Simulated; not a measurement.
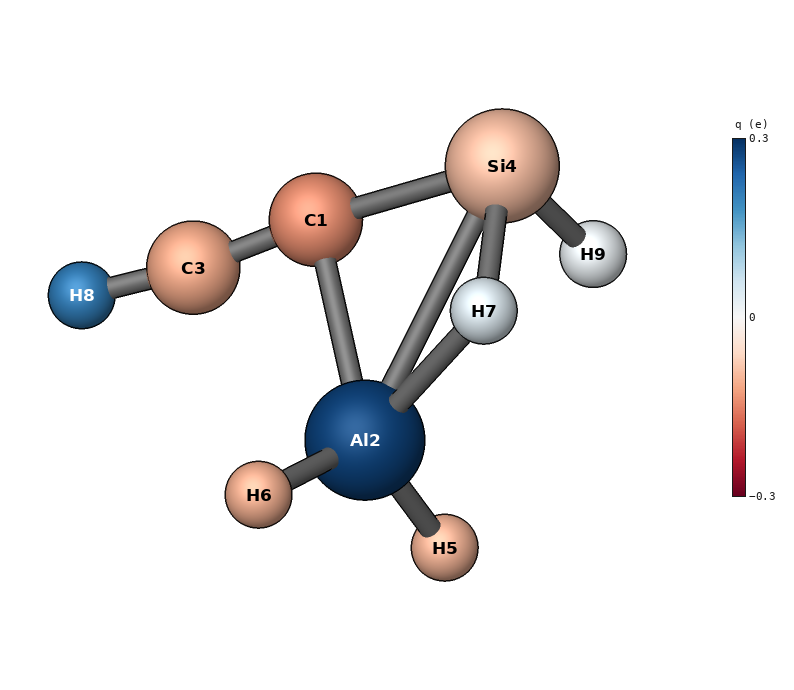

Atoms are coloured by their Mulliken charges. The geometry was computed by an optimisation with PBE0-D4/def2-TZVP. No frequency run is at hand to confirm it as a minimum. Method: RKS PBE0-D4/def2-TZVP.

List the Mulliken charges.

```tsv
atom	value (e)
C1	−0.14
Al2	0.28
C3	−0.11
Si4	−0.09
H5	−0.10
H6	−0.11
H7	0.04
H8	0.21
H9	0.02
```

Mulliken values depend strongly on the basis set and can even reverse the polarity of a bond.

The PBE0-D4/def2-TZVP run behind this (9 atoms in its input) took 37 s (wall time) on 2 threads of Arm Neoverse V2. The host was shared, and the program was a development build.
